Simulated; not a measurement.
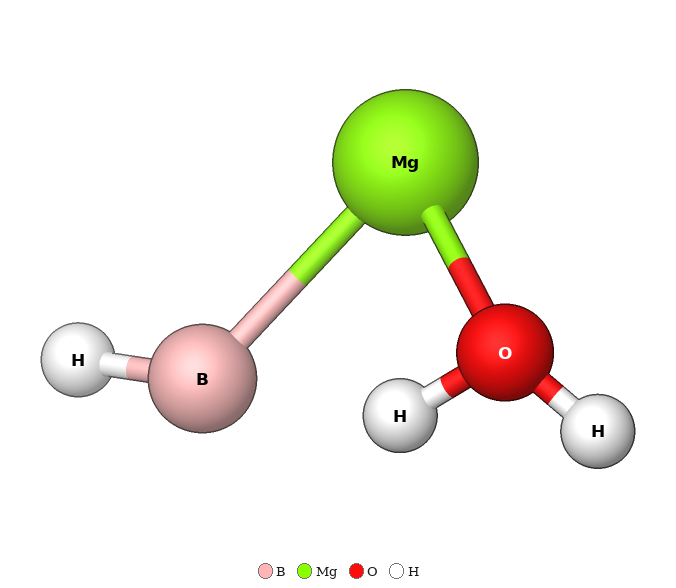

Source: calculation with the program.

Ball-and-stick drawing of a structure. Every bond is drawn as one stick, whatever its order.

Identify the structure.

The molecule is BH3MgO. This geometry has C1 symmetry. Coordination, clear cases only: 1 B bent; 1 Mg bent.

Timing: the run behind this (6 atoms in its input) took 21 s on 2 threads of Arm Neoverse V2. The host was shared with other jobs. The program was a development build.
